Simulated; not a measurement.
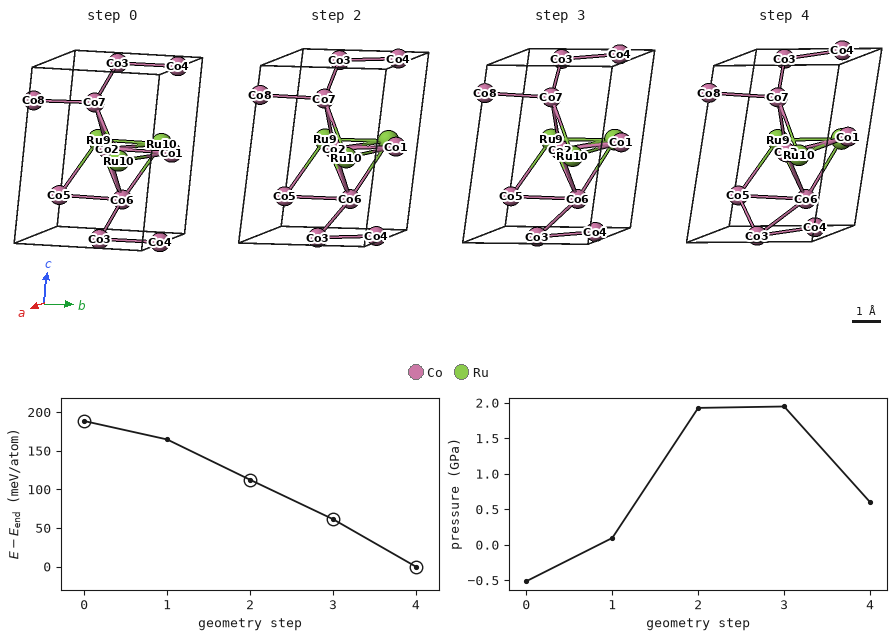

Frames of a relaxation of a crystal of Co$_{4}$Ru (a generated structure, set up in P1) (coarse preliminary run), marked on the history of the run. The picture is a ball-and-stick view of the cell of the calculation, seen slightly off an axis.

Level of theory: DFT PBE, scalar-relativistic, plane waves, PAW. (plane-wave cutoff 420 eV; k-point mesh 6 × 4 × 4; occupations gaussian; smearing width 0.2 eV; collinear spin; cell and atoms relaxed; force threshold 0.025 eV/Å; at most 60 steps)

Question: Describe the path.

Answer: The run was cut off at its time limit before the relaxation converged, so the last structure is only a point on the way. After 4 geometry steps the energy has fallen by 189 meV per atom. The largest force component goes from 1.1 to 1.1 eV/Å. The pressure goes from −0.51 to 0.60 GPa. Co4 moves most relative to the cell: 0.60 Å along [1 −3 1]. By element the largest moves are Co 0.60 Å, Ru 0.20 Å. Cell: a 4.434 → 4.275 Å (−3.6 %), b 4.985 → 4.895 Å (−1.8 %), c 6.473 → 6.525 Å (+0.8 %), α 90.3° → 83.3°, β 106.6° → 105.9°, γ 88.7° → 90.0°. Volume −4.9 %. Some distances before and after: Co4–Co6 3.262 → 2.259 Å, Co3–Co5 3.438 → 2.436 Å, Co4–Co5 2.301 → 2.644 Å, Co1–Ru9 2.717 → 2.452 Å. New bonds form: Co3–Co5 (3.44 → 2.44 Å), Co4–Co6 (3.26 → 2.26 Å). Among the angles between lasting bonds that change: Co6–Co3–Co7 177.6° → 143.4°, Co6–Co3–Co7 176.4° → 142.9°, Co5–Co4–Co8 174.0° → 142.8°. The space group stays P1 (No. 1). The run took 9.1 min on 4 threads of Arm Neoverse V2, with other jobs on the host, peak memory 1.4 GiB. From step 0 to 2: Co4 moves most (0.25 Å), volume −3.1 %, energy −76.0 meV per atom. From step 2 to 3: Co4 moves most (0.19 Å), volume −1.1 %, energy −51.0 meV per atom. From step 3 to 4: Co atoms move most (0.18 Å), volume −0.7 %, energy −61.5 meV per atom.
